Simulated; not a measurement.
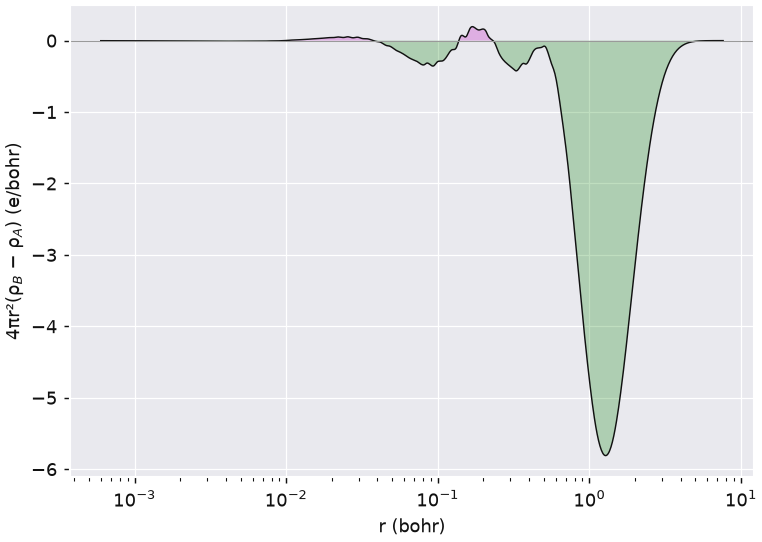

Two charge states of polonium were computed: Po³⁺ in [Xe] 4f14 5d10 6s2 6p1 (open shells shared over both j by 2j + 1); Po¹¹⁺ in [Xe] 4f14 5d5 (open shells shared over both j by 2j + 1). The calculation used the in-house radial solver at this level: Dirac Kohn-Sham, LDA (Slater exchange, Perdew-Wang correlation), spin-unpolarised, spherical densities, finite nucleus.

The plot shows the radial density of run B less that of run A; on the logarithmic r axis, areas aren't charges.

Assign A and B and describe the change of the density.

Answer. A is Po³⁺ in [Xe] 4f14 5d10 6s2 6p1 (open shells shared over both j by 2j + 1); B is Po¹¹⁺ in [Xe] 4f14 5d5 (open shells shared over both j by 2j + 1). B holds hardly more charge than A anywhere and 8.0 electrons fewer where it is negative (most at r = 1.3 bohr), a net change of −8. The energy of B less that of A is 916.9 eV.

Of two timed runs behind this, the shorter took 0.17 s of wall time and the longer 0.19 s, on one thread (processor not recorded).
